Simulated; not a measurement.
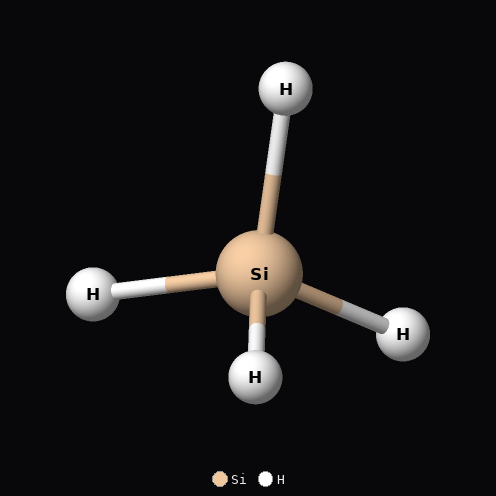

Sticks follow a distance rule. Harmonic vibrations computed with RKS PBE0-D4/def2-TZVP at a stationary point of the same level.

Q: Minimum or transition state?

A: A minimum: no imaginary frequency, and the lowest mode lies at 907 cm⁻¹.

Q: How many vibrational modes are there, and where do they lie?

A: 9 modes: 907, 907, 907, 969, 969, 2235, 2245, 2245, 2245 cm⁻¹.

The PBE0-D4/def2-TZVP vibrational analysis behind this (5 atoms in its input) needed 5.5 s (wall time) on 2 threads of Arm Neoverse V1. The host was shared, so the time is rough. The program was a development build.
